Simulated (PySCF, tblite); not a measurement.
# C3H2ClN: changes of charge, part 2 of 3

tblite 0.8.0 and PySCF 2.14.0. Atoms count from 0.

## 10. Relaxing the molecule at PBE0-D3(BJ)/ma-def2-SVP

This step treats C₃H₂ClN+ (doublet), labelled `[CH2]C(=[Cl+])C#N` (the label fixes atoms and charge, not where charge and spin sit).

The job: settings as JSON, then the geometry in Å.

```
{"job": {"xc": "PBE0", "basis": "ma-def2-SVP", "d3": "d3bj", "grid": 1, "kind": "geom"}, "charge": 1, "multiplicity": 2}
C     -0.885068    -0.466633     0.384482
C      0.050603     0.434837    -0.014131
Cl    -0.070982     2.112161     0.213900
C      1.237775    -0.007044    -0.671093
N      2.215433    -0.372124    -1.132024
H     -1.846651    -0.151321     0.770931
H     -0.711171    -1.532629     0.291480
```

Log:

```text
step   0  E = -629.42549437  max force = 0.056283
step   1  E = -629.42838097  max force = 0.028020
step   2  E = -629.42857475  max force = 0.015123
step   3  E = -629.43054600  max force = 0.002302
step   4  E = -629.43058393  max force = 0.001914
step   5  E = -629.43063781  max force = 0.000626
step   6  E = -629.43064393  max force = 0.000353
optimisation converged
```

Run time: 28 s. Hardware: 1 thread of Arm Neoverse V2, shared host.

Relaxation path:

| step | energy from step 0 (eV) | largest force component (eV/Å) |
| --- | --- | --- |
| 0 | 0.0000 | 2.8942 |
| 1 | -0.0785 | 1.4408 |
| 2 | -0.0838 | 0.7777 |
| 3 | -0.1375 | 0.1184 |
| 4 | -0.1385 | 0.0984 |
| 5 | -0.1400 | 0.0322 |
| 6 | -0.1401 | 0.0182 |

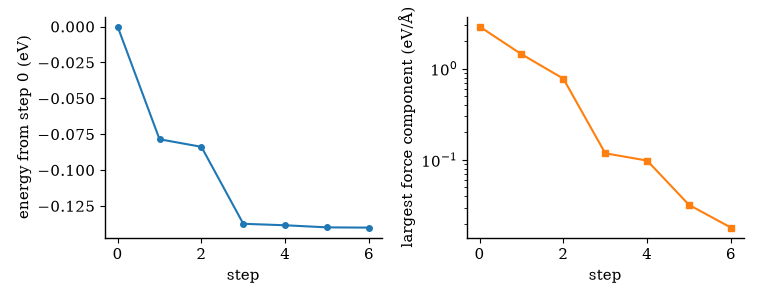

Energy and largest force along the relaxation.

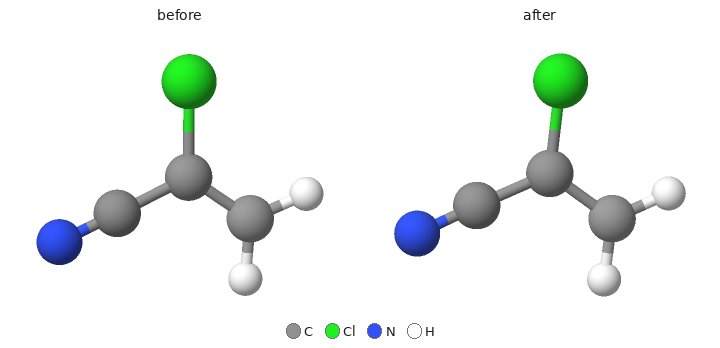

The geometry before (left) and after (right).

Distances of close pairs at the start and the end, largest changes first:

| bond | before (Å) | after (Å) | change (Å) |
| --- | --- | --- | --- |
| C0–C1 | 1.359 | 1.405 | +0.046 |
| C1–Cl2 | 1.697 | 1.664 | -0.033 |
| C3–N4 | 1.141 | 1.165 | +0.024 |
| C1–C3 | 1.427 | 1.413 | -0.014 |
| C0–H5 | 1.083 | 1.096 | +0.013 |
| C0–H6 | 1.084 | 1.096 | +0.012 |

The final coordinates are the input of the step that follows.

| at the end point | value |
| --- | --- |
| point group (found at 0.08 Å tolerance) | Cs |
| rotational constants (GHz, main isotopes) | 7.177, 3.123, 2.176 |
| ⟨S²⟩ | 0.760 |

## 11. Harmonic vibrations (C3H2ClN+ (doublet), [CH2]C(=[Cl+])C#N): PBE0-D3(BJ)/ma-def2-SVP

The job: settings as JSON, then the geometry in Å.

```
{"job": {"xc": "PBE0", "basis": "ma-def2-SVP", "d3": "d3bj", "grid": 2, "kind": "hessian"}, "charge": 1, "multiplicity": 2}
C     -0.887167    -0.512248     0.358316
C      0.057093     0.452382    -0.029796
Cl    -0.253881     2.074561     0.172985
C      1.289431     0.065227    -0.602382
N      2.294338    -0.281573    -1.079472
H     -1.842459    -0.205563     0.799818
H     -0.667549    -1.577342     0.218374
```

Log:

```text
coarse grid: 7184 points
cycle   1  E = -629.2603591172  dE =  1.060e+00  |g| = 4.049e-01  |ddm| = 2.928e+00
cycle   2  E = -628.1794295184  dE =  1.081e+00  |g| = 1.358e+00  |ddm| = 2.347e+00
cycle   3  E = -629.3276471825  dE = -1.148e+00  |g| = 2.380e-01  |ddm| = 1.729e+00
cycle   4  E = -629.3606667477  dE = -3.302e-02  |g| = 5.897e-02  |ddm| = 4.795e-01
cycle   5  E = -629.3624649951  dE = -1.798e-03  |g| = 2.905e-02  |ddm| = 1.820e-01
cycle   6  E = -629.3629286402  dE = -4.636e-04  |g| = 1.063e-02  |ddm| = 8.836e-02
cycle   7  E = -629.3630218836  dE = -9.324e-05  |g| = 5.811e-03  |ddm| = 2.844e-02
cycle   8  E = -629.3630562844  dE = -3.440e-05  |g| = 1.676e-03  |ddm| = 1.585e-02
cycle   9  E = -629.3630635678  dE = -7.283e-06  |g| = 9.785e-04  |ddm| = 8.617e-03
final grid: 67112 points
cycle  10  E = -629.4306363985  dE = -1.086e-05  |g| = 3.104e-03  |ddm| = 2.357e-02
cycle  11  E = -629.4306310343  dE =  5.364e-06  |g| = 4.402e-03  |ddm| = 1.520e-02
cycle  12  E = -629.4306424548  dE = -1.142e-05  |g| = 8.210e-04  |ddm| = 1.115e-02
cycle  13  E = -629.4306428034  dE = -3.487e-07  |g| = 4.548e-04  |ddm| = 1.679e-03
cycle  14  E = -629.4306429535  dE = -1.500e-07  |g| = 2.024e-04  |ddm| = 7.597e-04
cycle  15  E = -629.4306431231  dE = -1.697e-07  |g| = 1.411e-04  |ddm| = 1.263e-03
cycle  16  E = -629.4306431643  dE = -4.117e-08  |g| = 5.004e-05  |ddm| = 7.061e-04
cycle  17  E = -629.4306431688  dE = -4.499e-09  |g| = 1.540e-05  |ddm| = 2.521e-04
cycle  18  E = -629.4306431695  dE = -6.470e-10  |g| = 7.821e-06  |ddm| = 9.143e-05
cycle  19  E = -629.4306431696  dE = -1.481e-10  |g| = 3.855e-06  |ddm| = 4.535e-05
cycle  20  E = -629.4306431696  dE = -1.683e-11  |g| = 2.063e-06  |ddm| = 1.256e-05
converged SCF energy = -629.4306431696

mode    cm-1
  1     175.1
  2     246.8
  3     355.2
  4     400.9
  5     549.9
  6     598.9
  7     716.4
  8     932.6
  9     991.1
 10    1246.8
 11    1374.1
 12    1502.7
 13    2318.9
 14    3155.3
 15    3290.5
ZPE 106.798  H(298)-E 122.819  G(298)-E 29.501 kJ/mol  S 312.99 J/(mol K)
```

It took 2.2 min on 1 thread of Arm Neoverse V2, shared host; peak memory 1.7 GiB.

Zero-point energy 106.80 kJ/mol (xTB gave 99.68).

## 12. Single point (C₃H₂ClN): wB97X-D3(BJ)/ma-def2-TZVP

Geometry: PBE0-D3(BJ)/ma-def2-SVP, that of another charge or spin state.

The job, as its differences from that of step 11:

```diff
@@ -1,2 +1,2 @@
-{"job": {"xc": "PBE0", "basis": "ma-def2-SVP", "d3": "d3bj", "grid": 2, "kind": "hessian"}, "charge": 1, "multiplicity": 2}
+{"job": {"kind": "sp", "xc": "wB97X", "basis": "ma-def2-TZVP", "d3": "d3bj", "grid": 2}, "charge": 0, "multiplicity": 1}
 C     -0.887167    -0.512248     0.358316
```

Log:

```text
coarse grid: 7184 points
cycle   1  E = -630.4793245642  dE =  7.842e-01  |g| = 6.047e-01  |ddm| = 2.247e+00
cycle   2  E = -630.3879625610  dE =  9.136e-02  |g| = 9.527e-01  |ddm| = 1.067e+00
cycle   3  E = -630.5761665134  dE = -1.882e-01  |g| = 5.984e-02  |ddm| = 5.414e-01
cycle   4  E = -630.5769468579  dE = -7.803e-04  |g| = 3.913e-02  |ddm| = 1.091e-01
cycle   5  E = -630.5772946670  dE = -3.478e-04  |g| = 6.817e-03  |ddm| = 4.672e-02
cycle   6  E = -630.5773103873  dE = -1.572e-05  |g| = 3.182e-03  |ddm| = 1.612e-02
cycle   7  E = -630.5773135064  dE = -3.119e-06  |g| = 1.054e-03  |ddm| = 6.877e-03
final grid: 67112 points
cycle   8  E = -630.5621493909  dE = -2.900e-05  |g| = 4.496e-03  |ddm| = 7.108e-02
cycle   9  E = -630.5621505747  dE = -1.184e-06  |g| = 2.116e-03  |ddm| = 6.206e-03
cycle  10  E = -630.5621510222  dE = -4.475e-07  |g| = 4.580e-04  |ddm| = 1.965e-03
cycle  11  E = -630.5621510647  dE = -4.248e-08  |g| = 2.089e-04  |ddm| = 4.553e-04
cycle  12  E = -630.5621510735  dE = -8.866e-09  |g| = 7.373e-05  |ddm| = 2.448e-04
converged SCF energy = -630.5621510735
```

Run time: 4.9 s. Hardware: 1 thread of Arm Neoverse V2, shared host.

## 13. Single point (C₃H₂ClN+ (doublet), [CH2]C(=[Cl+])C#N): wB97X-D3(BJ)/ma-def2-TZVP

Geometry: PBE0-D3(BJ)/ma-def2-SVP.

The job, as its differences from that of step 12:

```diff
@@ -1,2 +1,2 @@
-{"job": {"kind": "sp", "xc": "wB97X", "basis": "ma-def2-TZVP", "d3": "d3bj", "grid": 2}, "charge": 0, "multiplicity": 1}
+{"job": {"kind": "sp", "xc": "wB97X", "basis": "ma-def2-TZVP", "d3": "d3bj", "grid": 2}, "charge": 1, "multiplicity": 2}
 C     -0.887167    -0.512248     0.358316
```

Log:

```text
final grid: 67112 points
cycle   1  E = -630.1725840899  dE = -2.041e-02  |g| = 1.652e-01  |ddm| = 4.346e-01
cycle   2  E = -630.1693531039  dE =  3.231e-03  |g| = 1.942e-01  |ddm| = 2.421e-01
cycle   3  E = -630.1858164732  dE = -1.646e-02  |g| = 4.078e-02  |ddm| = 1.291e-01
cycle   4  E = -630.1865390851  dE = -7.226e-04  |g| = 9.865e-03  |ddm| = 3.045e-02
cycle   5  E = -630.1866715292  dE = -1.324e-04  |g| = 5.492e-03  |ddm| = 1.411e-02
cycle   6  E = -630.1867435567  dE = -7.203e-05  |g| = 1.927e-03  |ddm| = 1.220e-02
cycle   7  E = -630.1867581123  dE = -1.456e-05  |g| = 1.181e-03  |ddm| = 5.800e-03
cycle   8  E = -630.1867612328  dE = -3.120e-06  |g| = 4.988e-04  |ddm| = 3.195e-03
cycle   9  E = -630.1867624352  dE = -1.202e-06  |g| = 3.079e-04  |ddm| = 1.813e-03
cycle  10  E = -630.1867629496  dE = -5.144e-07  |g| = 2.102e-04  |ddm| = 1.131e-03
cycle  11  E = -630.1867632355  dE = -2.860e-07  |g| = 1.009e-04  |ddm| = 1.116e-03
cycle  12  E = -630.1867632966  dE = -6.106e-08  |g| = 6.639e-05  |ddm| = 4.439e-04
cycle  13  E = -630.1867633123  dE = -1.574e-08  |g| = 4.459e-05  |ddm| = 2.306e-04
cycle  14  E = -630.1867633169  dE = -4.542e-09  |g| = 2.456e-05  |ddm| = 1.353e-04
converged SCF energy = -630.1867633169
```

Run time: 12 s. Hardware: 1 thread of Arm Neoverse V2, shared host; peak memory 0.74 GiB.

## 14. Single point (C₃H₂ClN): wB97X-D3(BJ)/ma-def2-TZVP in acetonitrile

Geometry: PBE0-D3(BJ)/ma-def2-SVP.

The job: settings as JSON, then the geometry in Å.

```
{"job": {"kind": "sp", "xc": "wB97X", "basis": "ma-def2-TZVP", "d3": "d3bj", "grid": 2, "solvent": "acetonitrile"}, "charge": 0, "multiplicity": 1}
C     -0.892858    -0.465871     0.398806
C      0.054993     0.392619     0.010032
Cl    -0.070859     2.102079     0.270645
C      1.254045    -0.017930    -0.654512
N      2.225021    -0.350777    -1.192550
H     -1.794737    -0.115475     0.903519
H     -0.768510    -1.534018     0.210148
```

Log:

```text
final grid: 67112 points
cycle   1  E = -630.5784323020  dE = -1.129e-03  |g| = 4.723e-02  |ddm| = 2.340e-01
cycle   2  E = -630.5783001506  dE =  1.322e-04  |g| = 5.770e-02  |ddm| = 1.117e-01
cycle   3  E = -630.5789792325  dE = -6.791e-04  |g| = 6.920e-03  |ddm| = 3.226e-02
cycle   4  E = -630.5790038890  dE = -2.466e-05  |g| = 4.250e-03  |ddm| = 2.898e-02
cycle   5  E = -630.5790108029  dE = -6.914e-06  |g| = 5.939e-04  |ddm| = 1.437e-02
cycle   6  E = -630.5790111508  dE = -3.480e-07  |g| = 3.142e-04  |ddm| = 2.472e-03
cycle   7  E = -630.5790112147  dE = -6.393e-08  |g| = 1.013e-04  |ddm| = 1.298e-03
cycle   8  E = -630.5790112208  dE = -6.055e-09  |g| = 2.590e-05  |ddm| = 4.747e-04
converged SCF energy = -630.5790112208
```

It took 5 s on 1 thread of Arm Neoverse V2, shared host; peak memory 0.73 GiB.

## 15. Single point (C₃H₂ClN+ (doublet), [CH2]C(=[Cl+])C#N): wB97X-D3(BJ)/ma-def2-TZVP in acetonitrile

Geometry: PBE0-D3(BJ)/ma-def2-SVP.

The job: settings as JSON, then the geometry in Å.

```
{"job": {"kind": "sp", "xc": "wB97X", "basis": "ma-def2-TZVP", "d3": "d3bj", "grid": 2, "solvent": "acetonitrile"}, "charge": 1, "multiplicity": 2}
C     -0.887167    -0.512248     0.358316
C      0.057093     0.452382    -0.029796
Cl    -0.253881     2.074561     0.172985
C      1.289431     0.065227    -0.602382
N      2.294338    -0.281573    -1.079472
H     -1.842459    -0.205563     0.799818
H     -0.667549    -1.577342     0.218374
```

Log:

```text
final grid: 67112 points
cycle   1  E = -630.2886103581  dE = -2.022e-03  |g| = 6.147e-02  |ddm| = 2.692e-01
cycle   2  E = -630.2876281785  dE =  9.822e-04  |g| = 8.158e-02  |ddm| = 1.279e-01
cycle   3  E = -630.2904306847  dE = -2.803e-03  |g| = 7.829e-03  |ddm| = 4.338e-02
cycle   4  E = -630.2905515229  dE = -1.208e-04  |g| = 4.322e-03  |ddm| = 3.220e-02
cycle   5  E = -630.2906003261  dE = -4.880e-05  |g| = 1.831e-03  |ddm| = 1.726e-02
cycle   6  E = -630.2906188154  dE = -1.849e-05  |g| = 9.526e-04  |ddm| = 7.738e-03
cycle   7  E = -630.2906231424  dE = -4.327e-06  |g| = 5.177e-04  |ddm| = 4.093e-03
cycle   8  E = -630.2906242346  dE = -1.092e-06  |g| = 3.231e-04  |ddm| = 1.663e-03
cycle   9  E = -630.2906247781  dE = -5.435e-07  |g| = 1.980e-04  |ddm| = 1.241e-03
cycle  10  E = -630.2906249984  dE = -2.203e-07  |g| = 8.311e-05  |ddm| = 1.074e-03
cycle  11  E = -630.2906250280  dE = -2.963e-08  |g| = 3.884e-05  |ddm| = 3.790e-04
cycle  12  E = -630.2906250352  dE = -7.139e-09  |g| = 2.052e-05  |ddm| = 1.786e-04
converged SCF energy = -630.2906250352
```

It took 11 s on 1 thread of Arm Neoverse V2, shared host; peak memory 0.72 GiB.

## 16. Single point (C3H2ClN− (doublet)): wB97X-D3(BJ)/ma-def2-TZVP

Geometry: PBE0-D3(BJ)/ma-def2-SVP, that of another charge or spin state.

The job: settings as JSON, then the geometry in Å.

```
{"job": {"kind": "sp", "xc": "wB97X", "basis": "ma-def2-TZVP", "d3": "d3bj", "grid": 2}, "charge": -1, "multiplicity": 2}
C     -0.892858    -0.465871     0.398806
C      0.054993     0.392619     0.010032
Cl    -0.070859     2.102079     0.270645
C      1.254045    -0.017930    -0.654512
N      2.225021    -0.350777    -1.192550
H     -1.794737    -0.115475     0.903519
H     -0.768510    -1.534018     0.210148
```

Log:

```text
final grid: 67112 points
cycle   1  E = -630.5568498185  dE = -1.145e-02  |g| = 1.958e-01  |ddm| = 9.788e-01
cycle   2  E = -630.5528766162  dE =  3.973e-03  |g| = 2.280e-01  |ddm| = 8.756e-01
cycle   3  E = -630.5765508727  dE = -2.367e-02  |g| = 3.833e-02  |ddm| = 2.406e-01
cycle   4  E = -630.5771747884  dE = -6.239e-04  |g| = 7.627e-03  |ddm| = 4.992e-02
cycle   5  E = -630.5772864239  dE = -1.116e-04  |g| = 4.475e-03  |ddm| = 8.880e-02
cycle   6  E = -630.5773461597  dE = -5.974e-05  |g| = 1.728e-03  |ddm| = 8.368e-02
cycle   7  E = -630.5773616237  dE = -1.546e-05  |g| = 8.598e-04  |ddm| = 4.289e-02
cycle   8  E = -630.5773645116  dE = -2.888e-06  |g| = 4.035e-04  |ddm| = 1.368e-02
cycle   9  E = -630.5773652444  dE = -7.328e-07  |g| = 1.390e-04  |ddm| = 5.595e-03
cycle  10  E = -630.5773653184  dE = -7.405e-08  |g| = 6.561e-05  |ddm| = 1.331e-03
cycle  11  E = -630.5773653302  dE = -1.176e-08  |g| = 4.084e-05  |ddm| = 5.065e-04
cycle  12  E = -630.5773653326  dE = -2.448e-09  |g| = 1.694e-05  |ddm| = 3.201e-04
converged SCF energy = -630.5773653326
```

Run time: 11 s. Hardware: 1 thread of Arm Neoverse V2, shared host; peak memory 0.71 GiB.

## 17. Relaxing the molecule with GFN2-xTB

This step treats C3H2ClN− (doublet), labelled `[CH2]C(Cl)=C=[N-]` (the label fixes atoms and charge, not where charge and spin sit).

The job: settings as JSON, then the geometry in Å.

```
{"job": {"kind": "relax", "xc": "GFN2-xTB", "basis": "xTB"}, "charge": -1, "multiplicity": 2}
C     -0.876600    -0.472000     0.393500
C      0.044300     0.401300    -0.013000
Cl    -0.053400     2.094500     0.273800
C      1.251600    -0.003300    -0.675100
N      2.221800    -0.354600    -1.181200
H     -1.805700    -0.117200     0.894700
H     -0.768100    -1.528200     0.199100
```

Log:

```text
step      E/eV     max force
  0    -408.26914    5.823
  1    -407.91696   11.860
  2    -408.57309    1.201
  3    -408.59276    0.537
  4    -408.59691    0.259
  5    -408.59844    0.160
  6    -408.60064    0.158
  7    -408.60230    0.140
  8    -408.60357    0.128
  9    -408.60442    0.112
 10    -408.60527    0.117
 11    -408.60631    0.129
 12    -408.60747    0.118
 13    -408.60836    0.076
 14    -408.60883    0.063
 15    -408.60908    0.050
 16    -408.60926    0.043
 17    -408.60942    0.048
 18    -408.60962    0.049
 19    -408.60982    0.048
 20    -408.60995    0.031
 21    -408.61002    0.021
 22    -408.61005    0.022
 23    -408.61010    0.028
 24    -408.61015    0.023
 25    -408.61019    0.020
 26    -408.61022    0.015
 27    -408.61024    0.020
 28    -408.61028    0.028
 29    -408.61033    0.029
 30    -408.61040    0.035
 31    -408.61048    0.040
 32    -408.61057    0.040
 33    -408.61071    0.052
 34    -408.61092    0.070
 35    -408.61116    0.071
 36    -408.61136    0.039
 37    -408.61144    0.029
 38    -408.61148    0.030
 39    -408.61151    0.020
 40    -408.61154    0.009
```

The steps of the relaxation: (not every step is listed) (the energy doesn't fall at every step)

| step | energy from step 0 (eV) | largest force (eV/Å) |
| --- | --- | --- |
| 0 | 0.0000 | 5.8225 |
| 1 | 0.3522 | 11.8597 |
| 2 | -0.3039 | 1.2011 |
| 3 | -0.3236 | 0.5366 |
| 4 | -0.3278 | 0.2595 |
| 5 | -0.3293 | 0.1600 |
| 6 | -0.3315 | 0.1577 |
| 7 | -0.3332 | 0.1403 |
| 8 | -0.3344 | 0.1281 |
| 10 | -0.3361 | 0.1167 |
| 12 | -0.3383 | 0.1185 |
| 14 | -0.3397 | 0.0632 |
| 16 | -0.3401 | 0.0428 |
| 18 | -0.3405 | 0.0490 |
| 20 | -0.3408 | 0.0311 |
| 22 | -0.3409 | 0.0216 |
| 24 | -0.3410 | 0.0230 |
| 26 | -0.3411 | 0.0151 |
| 28 | -0.3411 | 0.0281 |
| 30 | -0.3413 | 0.0352 |
| 32 | -0.3414 | 0.0401 |
| 34 | -0.3418 | 0.0705 |
| 35 | -0.3420 | 0.0708 |
| 36 | -0.3422 | 0.0387 |
| 37 | -0.3423 | 0.0287 |
| 38 | -0.3423 | 0.0297 |
| 39 | -0.3424 | 0.0199 |
| 40 | -0.3424 | 0.0095 |

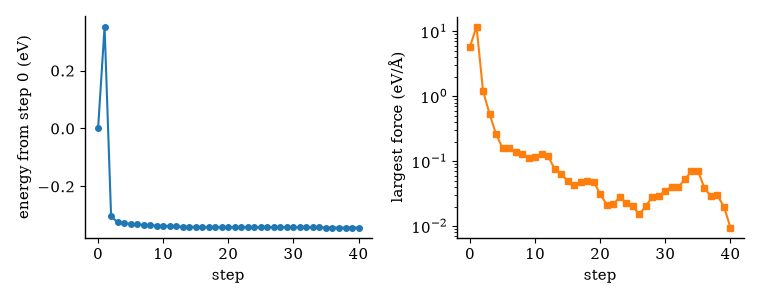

Energy and force, step by step.

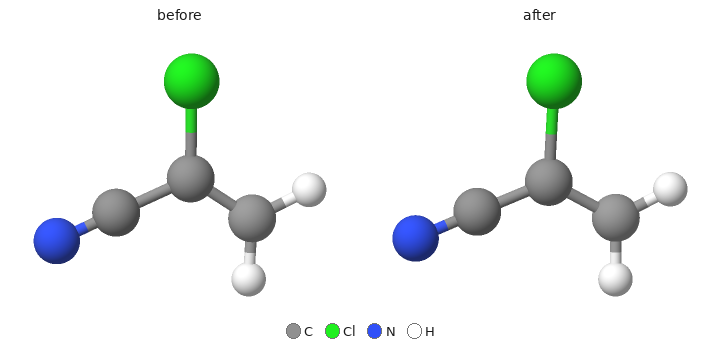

The geometry before (left) and after (right).

Distances of close pairs at the start and the end, largest changes first:

| bond | before (Å) | after (Å) | change (Å) |
| --- | --- | --- | --- |
| C1–C3 | 1.435 | 1.358 | -0.077 |
| C0–C1 | 1.333 | 1.400 | +0.067 |
| C1–Cl2 | 1.720 | 1.783 | +0.063 |
| C0–H5 | 1.114 | 1.076 | -0.038 |
| C3–N4 | 1.149 | 1.179 | +0.029 |
| C0–H6 | 1.079 | 1.078 | -0.002 |

The final coordinates are the input of the step that follows.

## 18. Infrared spectrum with GFN2-xTB

The job: settings as JSON, then the geometry in Å.

```
{"job": {"kind": "ir", "xc": "GFN2-xTB", "basis": "xTB"}, "charge": -1, "multiplicity": 2}
C     -0.885390    -0.494624     0.479288
C      0.107864     0.344159    -0.040378
Cl    -0.065149     2.089254     0.280472
C      1.266920     0.004429    -0.661075
N      2.255243    -0.293480    -1.229697
H     -1.816228    -0.086870     0.832733
H     -0.849499    -1.542431     0.230590
```

Log:

```text
mode    cm-1     km/mol
  1      99.6      4.90
  2     158.8     12.06
  3     265.6     29.04
  4     293.4     15.77
  5     311.7      6.09
  6     353.9     32.86
  7     495.6      2.89
  8     607.5      0.89
  9     924.1      0.22
 10    1102.7     48.62
 11    1378.6     27.26
 12    1486.8     50.13
 13    2232.3    369.47
 14    3069.4     84.01
 15    3096.8    129.19
ZPE 94.965  H(298)-E 114.045  G(298)-E 14.634 kJ/mol  S 333.43 J/(mol K)
```

The strongest bands and the atoms that carry them (share of the mass-weighted mode):

| cm⁻¹ | km/mol | atoms |
| --- | --- | --- |
| 266 | 29.0 | C1 38 %, C0 21 %, H6 21 %, N4 10 % |
| 354 | 32.9 | C3 45 %, H5 28 %, C1 15 % |
| 1103 | 48.6 | C1 48 %, H6 22 %, C0 17 % |
| 1379 | 27.3 | H5 42 %, H6 27 %, C1 25 % |
| 1487 | 50.1 | C1 40 %, C0 33 %, H6 12 % |
| 2232 | 369.5 | C3 63 %, N4 31 % |
| 3069 | 84.0 | H6 70 %, H5 26 % |
| 3097 | 129.2 | H5 67 %, H6 23 % |

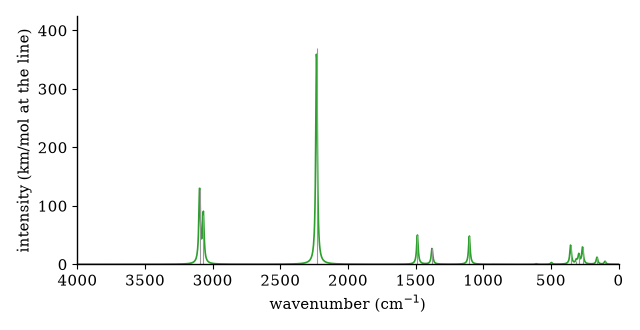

The infrared spectrum from these modes, unscaled. Lines are broadened to a width of 14 cm⁻¹ (Lorentzian).

(Part 2 of 3 ends here.)
